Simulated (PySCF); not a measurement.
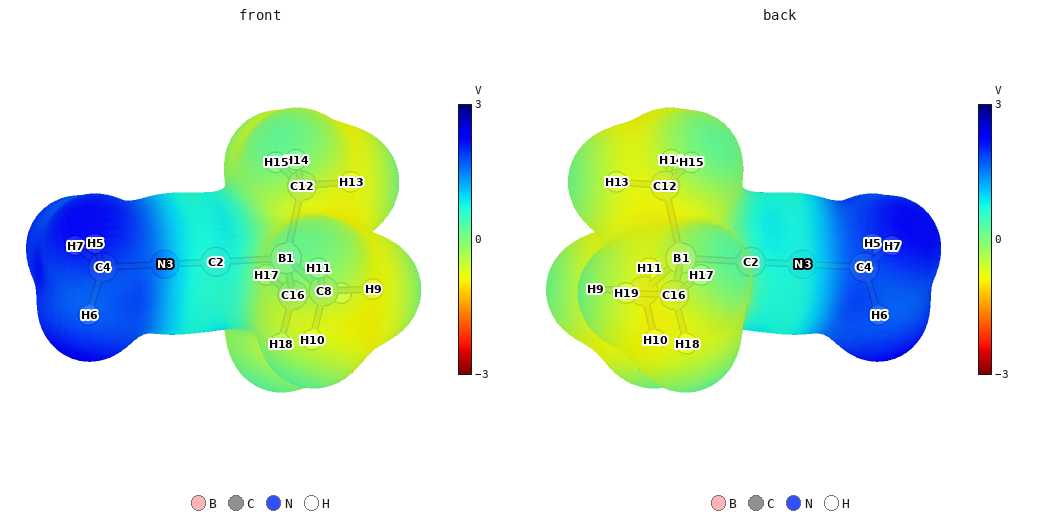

*C$_{5}$H$_{12}$BN. The electrostatic potential painted on the density surface at 0.004 e/bohr³, seen from the front and from behind; red is negative and blue positive.*

Geometry: PBE0-D3(BJ)/def2-SVP.

The calculation used wB97X-D/def2-SVPD, SCF density, gas phase (PySCF).

Input

```
{"job": {"kind": "uv", "xc": "wB97X-D", "basis": "def2-SVPD", "ip": true, "nstates": 10}, "charge": 0, "multiplicity": 1}
B     -0.005605     0.004200    -0.799768
C      0.003974    -0.006334     0.784059
N      0.008012    -0.011654     1.946907
C      0.011041    -0.018726     3.352475
H      0.527459     0.875133     3.730681
H      0.528098    -0.915955     3.721787
H     -1.021939    -0.020773     3.729278
C      1.562372     0.012291    -1.269250
H      1.578454     0.021758    -2.372522
H      2.123580    -0.881662    -0.948442
H      2.122138     0.901163    -0.932450
C     -0.800042     1.366416    -1.239007
H     -0.819483     1.400094    -2.341920
H     -0.310069     2.294493    -0.898956
H     -1.849550     1.395878    -0.900076
C     -0.788319    -1.357918    -1.259867
H     -1.835478    -1.406717    -0.916139
H     -0.284793    -2.285687    -0.939082
H     -0.812611    -1.372560    -2.363106
```

Launched as:

```sh
OMP_NUM_THREADS=1 python probes_run.py task.json out
```

Describe the electrostatic potential map.

The most negative region (about −0.9 V) lies over C8, C12 and C16, the most positive (about +2.3 V) over H5, H6 and H7.

How polar is the molecule by this calculation?

Its dipole moment is 6.55 D.

The TDDFT wB97X-D/def2-SVPD run behind this (19 atoms in its input) needed 3.5 min of wall time on one thread of Arm Neoverse V1, with a peak memory of 1.2 GiB. The host was shared with other jobs, which can slow a run.
